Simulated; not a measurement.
# Mg2V: one candidate structure

Aim: relax Mg2V from this start, fluorite type (Fm-3m, No. 225), and see where it ends.

Computed with an electronic-structure code (DFT PBE, scalar-relativistic, plane waves, PAW, unless a step's input says otherwise).

1 further run of the same task is left out (it didn't finish).

### Step 1. The system as given

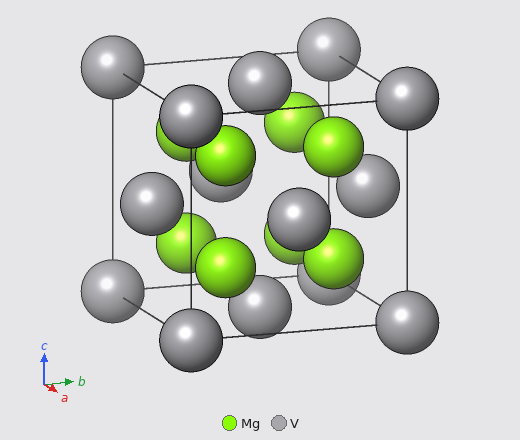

Start, viewed slightly off an axis; magnesium green, vanadium grey. Atoms on the faces are drawn again on the opposite ones. The cell drawn here is the conventional one.

As a file:

```xyz
3
Lattice="0.0000 2.9073 2.9073 2.9073 0.0000 2.9073 2.9073 2.9073 0.0000" Properties=species:S:1:pos:R:3 pbc="T T T"
Mg    1.4536    1.4536    1.4536
Mg    4.3609    4.3609    4.3609
V     0.0000    0.0000    0.0000
```

### Step 2. Probe: one point at the start

input.yaml reads:

```yaml
crystal:
  lattice:
    - [0.0, 2.9072984396, 2.9072984396]
    - [2.9072984396, 0.0, 2.9072984396]
    - [2.9072984396, 2.9072984396, 0.0]
  atoms:
    - { symbol: Mg, position: [0.25, 0.25, 0.25] }
    - { symbol: Mg, position: [0.75, 0.75, 0.75] }
    - { symbol: V, position: [0.0, 0.0, 0.0], spin: 2.0 }
basis:
  ecutwfc: 420
kpoints:
  mp_grid: { grid: [6, 6, 6] }
hamiltonian:
  xc: pbe
scf:
  occupations: { method: gaussian, width: 0.1 }
  lower_state_search: "off"
output:
  forces: true
  stress: true
  eigenvalues: true
  populations: true
magnetization:
  spin_polarized: true
```

Launch:

```bash
> dft run input.yaml --threads 1 --pin off --max-ram 2560MiB --backend cpu --events-out ev --progress --plain --runs-dir out
```

The program printed, cut to the lines that bear on the results:

```text
Warning: RAYON_NUM_THREADS=1 ignored (pool sized by the plan → 1); use --threads N
[...]
Pseudopotentials: kind: paw
Pseudopotential: Mg, paw, valence charge 10, recommended cutoff 420 eV (normal), Mg.paw
Pseudopotential: V, paw, valence charge 13, recommended cutoff 420 eV (normal), V.paw
Functional definition: PBE
[...]
Crystal: 3 atoms, lattice volume = 49.147 Å³
Basis set: ecut = 420 eV, 941 PW (Γ), exchange–correlation on 60×60×60 points (8 copies of the dense FFT grid, shifted against one another)
Bands: 22, of which v1, the nominal top of the filled ones, is band 17 counted from 1 (16 counted from 0)
Symmetry: 48 space group operations
Space group: Fm-3m (ITA 225), of the structure as read, at distance tolerance 3.7e-5 Å
Magnetic group: BNS 225.116 (UNI 1618), of the structure as read, at distance tolerance 3.7e-5 Å
k-points: 16 of 216
[...]
Starting moments: Σ|m| = 2 μB on 1 of 3 sites
[...]
SCF iter   1: F=—  HF=-6755.962880 eV  |F-HF|=—  |Δ(HF+E_count)|=         —  Δρ=6.95e-2 (↑6.95e-2 ↓2.56e-2)  dr2=5.93e0  dr2_m=3.39e-1  M=3.002 μB ∫|m|=3.017 μB  β_m=1.00  ethr=3.10e-3  ⟨swp⟩=5.0  Hψ=3158  notcnv=0
[...]
spin=Collinear: Kerker preconditioning applied to the charge; magnetization (m = ρ↑ − ρ↓) channel mixes plain (no charge-response kernel on spin).
[...]
spin-set hold released at iteration 8 (site moments contracting): the magnetisation degrees of freedom join the quasi-Newton model from the next iteration; the mixer history was flushed
[...]
SCF iter  13: F=-6755.436888 eV  HF=-6755.436888 eV  |F-HF|=2.40e-8  |Δ(HF+E_count)|=   1.26e-7  Δρ=5.89e-6 (↑5.89e-6 ↓2.60e-6)  dr2=4.47e-8  dr2_m=3.37e-9  M=3.165 μB ∫|m|=3.195 μB  ethr=3.03e-10  ⟨swp⟩=5.7  Hψ=2625  notcnv=0
[...]
SCF converged after 13 iterations
Magnetization: 3.1649 μB (18.0825 up, 14.9175 down)
Absolute magnetization: 3.1959 μB (∫|ρ↑−ρ↓|, with the PAW one-centre terms)
Spin contamination: 0.0540 ħ² per cell (⟨S²⟩ above its minimum at these occupations)
Per-site moments (μB) at R_I (Å): [(0.06812890335555863, 1.038590150844039), (0.06812890335555868, 1.038590150844039), (2.3204107417298565, 1.038590150844039)]
Free energy (F): -6755.436888 eV
[...]
E sigma→0 (E₀):  -6755.428049 eV
Entropy (-TS):   -0.017678 eV (-5.893 meV/atom)
Fermi energy:    9.861684 eV
[...]
--- Forces (eV/Å), atoms counted from 1 ---
  atom   1  Mg    -0.00000000    -0.00000000     0.00000000
  atom   2  Mg    -0.00000000    -0.00000000     0.00000000
  atom   3  V     -0.00000000     0.00000000     0.00000000
[...]
--- Stress (GPa, compression-positive) ---
       31.962755      -0.000000      -0.000000
        0.000000      31.962755       0.000000
        0.000000       0.000000      31.962755
  P = ⅓ Tr σ = 31.9628 GPa (319.628 kbar)
--- Band table (eV; the first three rows and the last of 32) ---
[... band rows left out ...]
[...]
--- Löwdin populations: 3 sites ---
  site symbol       q [e]    m [muB]
     0     Mg      9.2451    -0.0591
     1     Mg      9.2451    -0.0591
     2      V     13.7577     3.1865
  spilling = 0.022792 (of n_electrons = 33.000000)
```

It took 1.6 s on 1 thread of Intel Xeon 6975P-C (Granite Rapids), shared host; peak memory 0.34 GiB.

Site by site:

| atom | moment in the atom's sphere (μB) | Löwdin electrons |
| --- | --- | --- |
| Mg1 | 0.07 | 9.25 |
| Mg2 | 0.07 | 9.25 |
| V3 | 2.32 | 13.76 |

The Löwdin counts miss 0.75 of the 33 electrons, which the atomic orbitals do not span, so they are no charges.

Read-out: pressure 32.0 GPa, largest force 0.00 eV/Å, gap on this mesh none (metal). With stress or forces this large, a rough relaxation on a coarse mesh goes ahead of the careful one.

### Step 3. Coarse relaxation

Changes to input.yaml since step 2:

```diff
@@ -8,3 +8,3 @@
     - { symbol: Mg, position: [0.75, 0.75, 0.75] }
-    - { symbol: V, position: [0.0, 0.0, 0.0], spin: 2.0 }
+    - { symbol: V, position: [0.0, 0.0, 0.0], spin: 2.55 }
 basis:
@@ -25 +25,6 @@
   spin_polarized: true
+relax:
+  adjacent_minimum: "off"
+  f_tol: 0.04
+  max_steps: 70
+  cell: { stress_tol: 0.4 }
```

Launch:

```bash
> dft run input.yaml --threads 1 --pin off --max-ram 2560MiB --backend cpu --events-out ev --progress --plain --runs-dir out
```

The program printed:

```text
Warning: RAYON_NUM_THREADS=1 ignored (pool sized by the plan → 1); use --threads N
Engine: dft, x86_64-unknown-linux-gnu
Pseudopotentials: kind: paw
Pseudopotential: Mg, paw, valence charge 10, recommended cutoff 420 eV (normal), Mg.paw
Pseudopotential: V, paw, valence charge 13, recommended cutoff 420 eV (normal), V.paw
Functional definition: PBE
  parameter kappa = 0.804
  parameter beta = 0.06672455060314922
  exchange = pbe_x(kappa = kappa, mu = beta*pi^2/3)
  correlation = pbe_c(beta = beta)
Crystal: 3 atoms, lattice volume = 49.147 Å³
Basis set: ecut = 420 eV, 941 PW (Γ), exchange–correlation on 60×60×60 points (8 copies of the dense FFT grid, shifted against one another)
Bands: 22, of which v1, the nominal top of the filled ones, is band 17 counted from 1 (16 counted from 0)
Symmetry: 48 space group operations
Space group: Fm-3m (ITA 225), of the structure as read, at distance tolerance 3.7e-5 Å
Magnetic group: BNS 225.116 (UNI 1618), of the structure as read, at distance tolerance 3.7e-5 Å
k-points: 16 of 216
Non-local potential: Mg, projectors of the file, l = 0: 3, l = 1: 2, l = 2: 1
Non-local potential: V, projectors of the file, l = 0: 3, l = 1: 2, l = 2: 3, l = 3: 1
PAW form: soft (Blöchl's): semilocal exchange-correlation on the pseudo side does not see the compensation charge
PAW one-centre angular grid: Mg, 110 points (default); XC on 64 Gauss nodes
PAW one-centre angular grid: V, 590 points (default); XC on 64 Gauss nodes
Initial density: superposition of atomic densities (chi_scale 0.1, normalization cell)
Starting moments: Σ|m| = 2.55 μB on 1 of 3 sites
Initial wavefunctions: pseudopotential atomic-orbital guess
Functional: x = pbe(κ = 0.804, μ = 0.2195149727645171), c = pbe(β = 0.06672455060314922)
SCF iter   1: F=—  HF=-6756.067148 eV  |F-HF|=—  |Δ(HF+E_count)|=         —  Δρ=6.38e-2 (↑6.38e-2 ↓3.62e-2)  dr2=6.54e0  dr2_m=2.09e-1  M=3.416 μB ∫|m|=3.432 μB  β_m=1.00  ethr=3.10e-3  ⟨swp⟩=5.0  Hψ=3157  notcnv=0
preconditioner: auto → Kerker (q_TF=auto, 2.553 Å⁻¹)  [metal: Δε(μ)=0.056 eV  Ē_g=4.669 eV  σ=0.100 eV  W_gap=0.30  n_scr=14 (ndim 8)  ℏωp=15.9 eV  f_vac=0.000  D(μ)=2.36/eV (n_scr^D=14)]
spin=Collinear: Kerker preconditioning applied to the charge; magnetization (m = ρ↑ − ρ↓) channel mixes plain (no charge-response kernel on spin).
SCF iter   2: F=—  HF=-6755.543258 eV  |F-HF|=—  |Δ(HF+E_count)|=   5.24e-1  Δρ=1.59e-2 (↑1.59e-2 ↓1.38e-2)  dr2=4.49e-1  dr2_m=4.76e-2  M=3.400 μB ∫|m|=3.424 μB  β_m=0.30  ethr=3.10e-3  ⟨swp⟩=2.1  Hψ=1316  notcnv=0  defer=17
SCF iter   3: F=—  HF=-6755.477325 eV  |F-HF|=—  |Δ(HF+E_count)|=   6.59e-2  Δρ=1.58e-2 (↑1.58e-2 ↓1.06e-2)  dr2=1.69e-1  dr2_m=5.43e-2  M=3.296 μB ∫|m|=3.324 μB  β_m=0.30  ethr=1.36e-3  ⟨swp⟩=1.6  Hψ=877  notcnv=0  defer=17
SCF iter   4: F=—  HF=-6755.415481 eV  |F-HF|=—  |Δ(HF+E_count)|=   6.18e-2  Δρ=1.11e-2 (↑1.11e-2 ↓9.89e-3)  dr2=6.29e-3  dr2_m=4.80e-2  M=3.200 μB ∫|m|=3.229 μB  β_m=0.30  ethr=5.13e-4  ⟨swp⟩=2.0  Hψ=1177  notcnv=0  defer=17
SCF iter   5: F=—  HF=-6755.426530 eV  |F-HF|=—  |Δ(HF+E_count)|=   1.10e-2  Δρ=1.06e-2 (↑1.06e-2 ↓7.33e-3)  dr2=1.24e-2  dr2_m=3.50e-2  M=3.176 μB ∫|m|=3.206 μB  β_m=0.30  ethr=1.90e-5  ⟨swp⟩=1.6  Hψ=817  notcnv=0  defer=17
SCF iter   6: F=—  HF=-6755.429061 eV  |F-HF|=—  |Δ(HF+E_count)|=   2.53e-3  Δρ=6.35e-3 (↑3.62e-3 ↓6.35e-3)  dr2=5.37e-3  dr2_m=1.11e-2  M=3.199 μB ∫|m|=3.229 μB  β_m=1.00  ethr=1.90e-5  ⟨swp⟩=2.1  Hψ=947  notcnv=0  defer=17
SCF iter   7: F=—  HF=-6755.436573 eV  |F-HF|=—  |Δ(HF+E_count)|=   7.51e-3  Δρ=1.28e-3 (↑1.28e-3 ↓1.23e-3)  dr2=8.35e-5  dr2_m=6.90e-4  M=3.189 μB ∫|m|=3.220 μB  β_m=0.30  ethr=1.63e-5  ⟨swp⟩=2.0  Hψ=1043  notcnv=0  defer=17
SCF iter   8: F=—  HF=-6755.436777 eV  |F-HF|=—  |Δ(HF+E_count)|=   2.03e-4  Δρ=1.26e-3 (↑3.33e-4 ↓1.26e-3)  dr2=8.68e-4  dr2_m=2.26e-4  M=3.191 μB ∫|m|=3.222 μB  β_m=1.00  ethr=2.53e-7  ⟨swp⟩=2.0  Hψ=1190  notcnv=0  defer=17
SCF iter   9: F=—  HF=-6755.436582 eV  |F-HF|=—  |Δ(HF+E_count)|=   1.94e-4  Δρ=6.13e-4 (↑6.13e-4 ↓4.47e-4)  dr2=2.50e-5  dr2_m=1.24e-4  M=3.182 μB ∫|m|=3.214 μB  β_m=0.30  ethr=2.53e-7  ⟨swp⟩=2.2  Hψ=1166  notcnv=0  defer=17
SCF iter  10: F=—  HF=-6755.436660 eV  |F-HF|=—  |Δ(HF+E_count)|=   7.79e-5  Δρ=9.89e-4 (↑9.89e-4 ↓3.73e-4)  dr2=2.36e-4  dr2_m=2.06e-4  M=3.176 μB ∫|m|=3.208 μB  β_m=0.30  ethr=7.59e-8  ⟨swp⟩=2.0  Hψ=1152  notcnv=0  defer=17
Mixer restart at iter 10: flushing history
spin-set hold released at iteration 10 (site moments contracting): the magnetisation degrees of freedom join the quasi-Newton model from the next iteration; the mixer history was flushed
SCF iter  11: F=—  HF=-6755.436742 eV  |F-HF|=—  |Δ(HF+E_count)|=   8.18e-5  Δρ=7.75e-4 (↑7.75e-4 ↓3.62e-4)  dr2=1.15e-4  dr2_m=1.44e-4  M=3.174 μB ∫|m|=3.205 μB  β_m=0.65  ethr=7.59e-8  ⟨swp⟩=2.0  Hψ=980  notcnv=0  defer=17
SCF iter  12: F=—  HF=-6755.436885 eV  |F-HF|=—  |Δ(HF+E_count)|=   1.43e-4  Δρ=3.71e-4 (↑3.71e-4 ↓1.39e-4)  dr2=3.98e-5  dr2_m=2.85e-5  M=3.166 μB ∫|m|=3.196 μB  β_m=0.79  ethr=7.59e-8  ⟨swp⟩=2.1  Hψ=1161  notcnv=0  defer=17
SCF iter  13: F=—  HF=-6755.436891 eV  |F-HF|=—  |Δ(HF+E_count)|=   6.05e-6  Δρ=1.94e-4 (↑1.94e-4 ↓7.68e-5)  dr2=3.54e-5  dr2_m=1.62e-6  M=3.166 μB ∫|m|=3.197 μB  β_m=0.71  ethr=7.59e-8  ⟨swp⟩=2.0  Hψ=1158  notcnv=0  defer=17
SCF iter  14: F=—  HF=-6755.436889 eV  |F-HF|=—  |Δ(HF+E_count)|=   2.64e-6  Δρ=8.37e-5 (↑8.37e-5 ↓3.66e-5)  dr2=7.07e-6  dr2_m=2.66e-7  M=3.166 μB ∫|m|=3.196 μB  β_m=0.86  ethr=7.59e-8  ⟨swp⟩=1.7  Hψ=744  notcnv=0  defer=17
SCF iter  15: F=-6755.436888 eV  HF=-6755.436888 eV  |F-HF|=4.71e-8  |Δ(HF+E_count)|=   8.30e-7  Δρ=6.72e-6 (↑5.88e-6 ↓6.72e-6)  dr2=5.75e-8  dr2_m=1.63e-9  M=3.165 μB ∫|m|=3.195 μB  ethr=3.03e-10  ⟨swp⟩=6.0  Hψ=2676  notcnv=0
SCF 1 converged in 15 iterations: F = -6755.436888 eV  dr2 = 5.75e-8
relax step   1: F+E_penalty+E_count = -6755.43688764 eV  Δ(F+E_penalty+E_count) = +0.000e0 eV  max|allowed force component| = 5.397e-18 eV/Å  Δτ_max = 0.0000 Å  P = +31.963 GPa  Ω = 49.147 Å³  (15 SCF iters, dr2 threshold 1.00e-7 eV, accepted)
[... from here on, the SCF cycles and remarks between the steps are left out ...]
relax step   2: F+E_penalty+E_count = -6756.54812071 eV  Δ(F+E_penalty+E_count) = -1.111e0 eV  max|allowed force component| = 3.469e-18 eV/Å  Δτ_max = 0.0000 Å  P = +16.745 GPa  Ω = 56.691 Å³  energy of the carried Pulay correction = -9.920e-4 eV  (9 SCF iters, dr2 threshold 3.00e-7 eV, accepted)
relax step   3: F+E_penalty+E_count = -6757.12988983 eV  Δ(F+E_penalty+E_count) = -5.818e-1 eV  max|allowed force component| = 2.795e-17 eV/Å  Δτ_max = 0.0000 Å  P = +6.613 GPa  Ω = 64.970 Å³  energy of the carried Pulay correction = -1.931e-3 eV  (9 SCF iters, dr2 threshold 3.00e-7 eV, accepted)
relax step   4: F+E_penalty+E_count = -6757.28344260 eV  Δ(F+E_penalty+E_count) = -1.536e-1 eV  max|allowed force component| = 3.971e-17 eV/Å  Δτ_max = 0.0000 Å  P = +0.881 GPa  Ω = 71.794 Å³  energy of the carried Pulay correction = -2.610e-3 eV  (8 SCF iters, dr2 threshold 3.00e-7 eV, accepted)
relax step   5: F+E_penalty+E_count = -6757.28663861 eV  Δ(F+E_penalty+E_count) = -3.196e-3 eV  max|allowed force component| = 3.547e-17 eV/Å  Δτ_max = 0.0000 Å  P = +0.024 GPa  Ω = 72.971 Å³  energy of the carried Pulay correction = -2.720e-3 eV  (7 SCF iters, dr2 threshold 3.00e-7 eV, accepted)
relax step   6: F+E_penalty+E_count = -6757.34659358 eV  Δ(F+E_penalty+E_count) = -5.995e-2 eV  max|allowed force component| = 3.431e-17 eV/Å  Δτ_max = 0.0000 Å  P = +1.540 GPa  Ω = 72.971 Å³  stress off target by 1.54e0 GPa  SCF on the basis re-selected at this cell (its energy is not comparable with the rows above)  (8 SCF iters)
relax step   7: F+E_penalty+E_count = -6757.35981225 eV  Δ(F+E_penalty+E_count) = -1.322e-2 eV  max|allowed force component| = 3.084e-17 eV/Å  Δτ_max = 0.0000 Å  P = +0.466 GPa  Ω = 75.143 Å³  energy of the carried Pulay correction = -2.062e-4 eV  (7 SCF iters, dr2 threshold 3.00e-7 eV, accepted)
relax step   8: F+E_penalty+E_count = -6757.36118316 eV  Δ(F+E_penalty+E_count) = -1.371e-3 eV  max|allowed force component| = 3.547e-17 eV/Å  Δτ_max = 0.0000 Å  P = +0.038 GPa  Ω = 76.098 Å³  energy of the carried Pulay correction = -3.253e-4 eV  (7 SCF iters, dr2 threshold 3.00e-7 eV, accepted)
relax step   9: F+E_penalty+E_count = -6757.36142487 eV  Δ(F+E_penalty+E_count) = -2.417e-4 eV  max|allowed force component| = 3.778e-17 eV/Å  Δτ_max = 0.0000 Å  P = +0.029 GPa  Ω = 76.098 Å³  stress off target by 2.91e-2 GPa  SCF on the basis re-selected at this cell (its energy is not comparable with the rows above)  (4 SCF iters)
basis re-selected at this cell: Δ(F+E_penalty+E_count) = -2.417e-4 eV, ΔP = -0.009 GPa vs the last step (what re-selecting the basis moved, of the pressure what is left beyond the Pulay correction that the steps carried, after the strain that the cell walked since its last selection, with what the two solves' SCF thresholds leave and, on support functions, any second-order correction that the steps lacked; it is no measure of the basis error at this ecutwfc). This SCF's stress stands 2.91e-2 GPa from its target on what of the cell is left free (relax.cell.stress_tol is 4.00e-1 GPa) and its largest allowed force component is 3.78e-17 eV/Å (relax.f_tol is 4.00e-2 eV/Å): within both
SCF converged after 4 iterations
Magnetization: 3.8634 μB (18.4317 up, 14.5683 down)
Absolute magnetization: 3.8740 μB (∫|ρ↑−ρ↓|, with the PAW one-centre terms)
Spin contamination: 0.0792 ħ² per cell (⟨S²⟩ above its minimum at these occupations)
Per-site moments (μB) at R_I (Å): [(0.06968165214891868, 1.2015328246823462), (0.06968165214891867, 1.2015328246823456), (2.9799572148953213, 1.2015328246823456)]
Free energy (F): -6757.361425 eV
Harris-Foulkes:  -6757.361425 eV  (|F-HF|=1.45e-8)
Internal energy: -6757.344833 eV  (E = F + TS)
E sigma→0 (E₀):  -6757.353129 eV
Entropy (-TS):   -0.016592 eV (-5.531 meV/atom)
Fermi energy:    5.422540 eV
--- Per-component energies (eV) ---
  E_band       = -992.390249
  E_kinetic    = 482.587237
  E_local      = -4901.289018  (includes V_loc(G=0)·N_el)
  E_nonlocal   = 154.308185
  E_hartree    = 1883.920567
  E_xc         = -183.663195
  E_vxc        = -233.821766  (∫ρ·V_xc dr)
  E_paw        = -1702.839766  (= ΣΔE_a)
  E_vpaw       = -262.017982  (= ΣTr[D̂ρ^β])
  E_aug_tail   = 0.000270  (compensation charges beyond the density's cutoff)
  E_ewald      = -2490.369112
  E_smearing   = -0.016592  (= −TS)
  E_closure    = 0.000000  (closes the sum)
  Σ components = -6757.361425   (vs F -6757.361425, Δ=0.00e0)
--- Forces (eV/Å), atoms counted from 1 ---
  atom   1  Mg     0.00000000     0.00000000     0.00000000
  atom   2  Mg     0.00000000    -0.00000000    -0.00000000
  atom   3  V      0.00000000    -0.00000000    -0.00000000
  max |Σ_I F_I| component: 9.25e-18 eV/Å
--- Stress (GPa, compression-positive) ---
        0.029100       0.000000       0.000000
        0.000000       0.029100       0.000000
        0.000000       0.000000       0.029100
  P = ⅓ Tr σ = 0.0291 GPa (0.291 kbar)
--- Band table (eV; the first three rows and the last of 32) ---
  k-point 0 ↑: bands = ["-70.1027", "-70.1014", "-58.9828", "-36.8630", "-36.8630", "-36.8630", "-36.8557", "-36.8557", "-36.8557", "-32.8923", "-32.8923", "-32.8923", "-0.5827", "4.4212", "4.4212", "4.4212", "5.1650", "5.1650", "9.0345", "9.0345", "9.0345", "10.4906"]
  k-point 1 ↑: bands = ["-70.1026", "-70.1015", "-58.9828", "-36.8626", "-36.8625", "-36.8625", "-36.8562", "-36.8562", "-36.8561", "-32.8926", "-32.8924", "-32.8924", "-0.3014", "4.1935", "4.4887", "4.4887", "5.1408", "5.1408", "7.2217", "8.5697", "8.5697", "10.2545"]
  k-point 2 ↑: bands = ["-70.1024", "-70.1017", "-58.9828", "-36.8614", "-36.8612", "-36.8612", "-36.8575", "-36.8575", "-36.8574", "-32.8932", "-32.8924", "-32.8924", "0.5113", "3.3751", "4.5736", "4.5736", "5.2010", "5.2010", "5.5552", "7.8678", "7.8678", "10.3299"]
  k-point 15 ↓: bands = ["-70.0918", "-70.0916", "-56.2219", "-36.8536", "-36.8533", "-36.8508", "-36.8462", "-36.8436", "-36.8433", "-30.1466", "-30.1459", "-30.1456", "3.2915", "3.8847", "4.0968", "4.9494", "6.9677", "7.5428", "7.6598", "7.6951", "8.2489", "10.9754"]
--- Relaxed structure (7 steps of the walk, 7 accepted, 2 SCFs on fresh bases) ---
  F+E_penalty+E_count = -6757.36142487 eV   max|allowed force component| = 3.778e-17 eV/Å   (the final SCF, on the basis selected at the relaxed cell)
  cell:  # Å, volume = 76.0980 Å³
    - [1.3247967282183194e-33, 3.363419635251026, 3.363419635251026]
    - [3.363419635251026, 1.3566428040929847e-33, 3.363419635251026]
    - [3.363419635251026, 3.363419635251026, -1.4585502444163625e-33]
  atoms:
    - { symbol: Mg, position: [0.25000000000000006, 0.25000000000000006, 0.25000000000000006] }
    - { symbol: Mg, position: [0.7500000000000001, 0.7500000000000001, 0.7500000000000001] }
    - { symbol: V, position: [-7.314011297301484e-34, 3.444851664552137e-34, 8.496438211894758e-34] }
--- Löwdin populations: 3 sites ---
  site symbol       q [e]    m [muB]
     0     Mg      9.3513    -0.0609
     1     Mg      9.3513    -0.0609
     2      V     13.4308     3.8040
  spilling = 0.026259 (of n_electrons = 33.000000)
```

Run time: 12 s. Hardware: 1 thread of Intel Xeon 6975P-C (Granite Rapids), shared host; peak memory 0.39 GiB.

The steps of the relaxation:

| step | E - E(step 1) (eV/cell) | largest force component (eV/Å) | pressure (GPa) | volume (Å³) |
| --- | --- | --- | --- | --- |
| 1 | 0.0000 | 0.0000 | 31.96 | 49.15 |
| 2 | -1.1112 | 0.0000 | 16.75 | 56.69 |
| 3 | -1.6930 | 0.0000 | 6.61 | 64.97 |
| 4 | -1.8466 | 0.0000 | 0.88 | 71.79 |
| 5 | -1.8498 | 0.0000 | 0.02 | 72.97 |
| 6 | -1.9097 | 0.0000 | 1.54 | 72.97 |
| 7 | -1.9229 | 0.0000 | 0.47 | 75.14 |
| 8 | -1.9243 | 0.0000 | 0.04 | 76.10 |
| 9 | -1.9245 | 0.0000 | 0.03 | 76.10 |

Step 1 is the start. Steps 6, 9 each repeat the geometry before them on a plane-wave basis chosen anew, so the energy can jump there without any move.

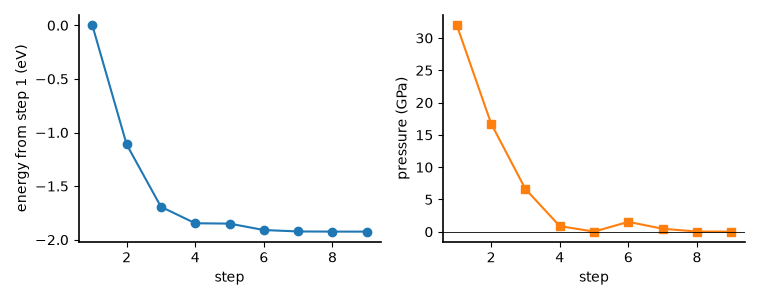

Energy and pressure along the relaxation.

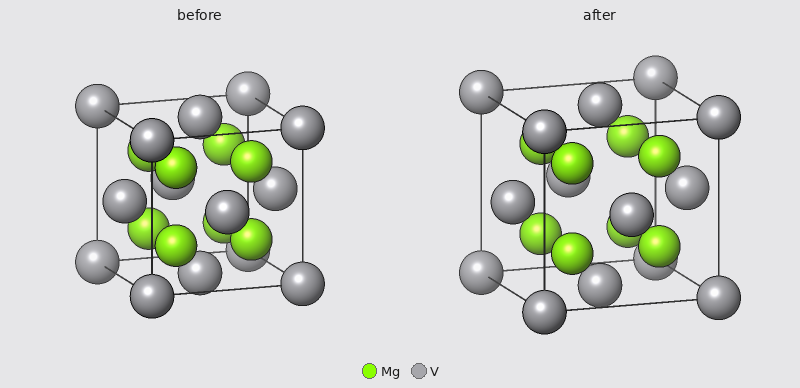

Before and after, at one scale.

Lengths and angles in the start's conventional setting:

|  | before | after | change |
| --- | --- | --- | --- |
| a (Å) | 5.815 | 6.727 | +15.7 % |
| b (Å) | 5.815 | 6.727 | +15.7 % |
| c (Å) | 5.815 | 6.727 | +15.7 % |
| volume (Å³/atom) | 16.38 | 25.37 | +54.8 % |
| shortest distance (Å) | 2.518 | 2.913 | +15.7 % |
| space group (0.01 Å) | Fm-3m | Fm-3m | same |

The run keeps the 48 symmetry operations of the start, so it could not have lowered the symmetry.

Site by site:

| atom | moment in the atom's sphere (μB) | Löwdin electrons |
| --- | --- | --- |
| Mg1 | 0.07 | 9.35 |
| Mg2 | 0.07 | 9.35 |
| V3 | 2.98 | 13.43 |

The Löwdin counts miss 0.87 of the 33 electrons, which the atomic orbitals do not span, so they are no charges.

[end of part 1 of 2]
